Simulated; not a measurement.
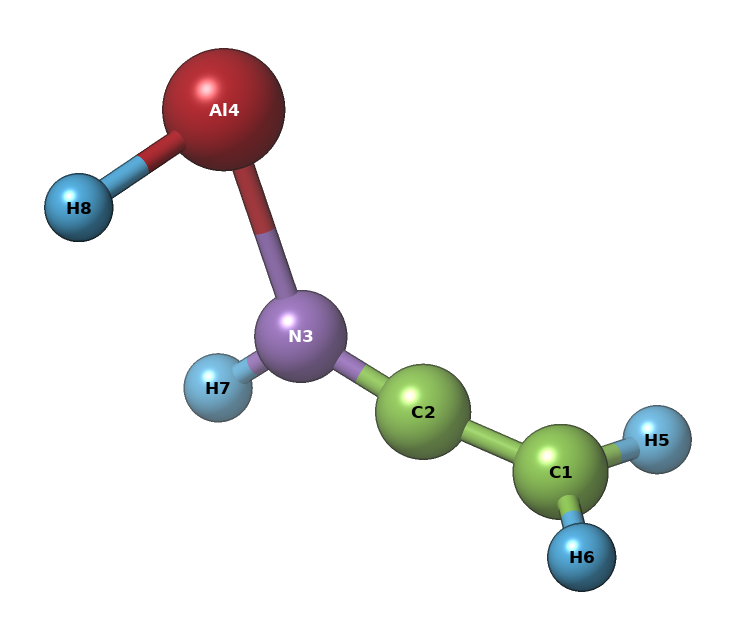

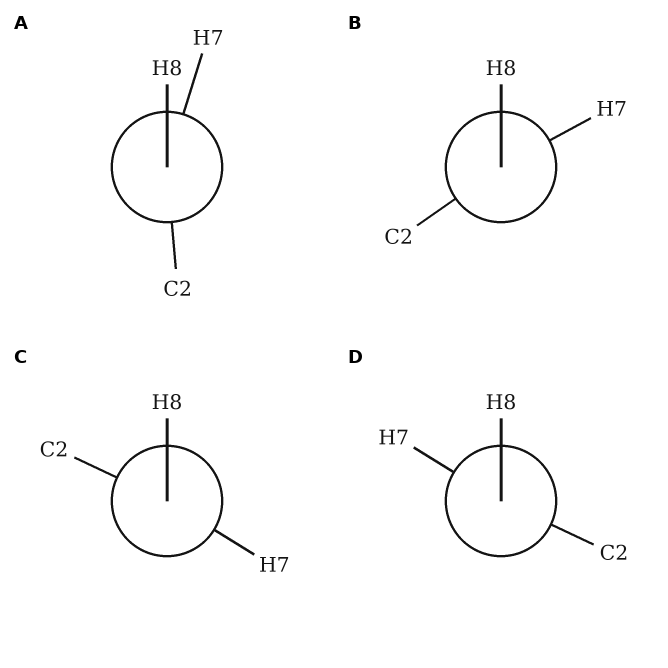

Atoms fade into the background with distance from the viewer. Bonds that would overlap in a projection are set slightly apart. The computed structure is the end point of a PBE-D4/def2-SVP optimisation. No frequency run is at hand to confirm it as a minimum.

Q: Which Newman projection shows the view along Al4–N3, with Al4 in front?

A: B. The torsion angle H8–Al4–N3–C2 is −125°, anticlinal.

Cost: the run behind this (8 atoms in its input) needed 35 s (wall time) on 2 threads of Intel Xeon Platinum 8259CL. The host was shared, and the program was a development build.
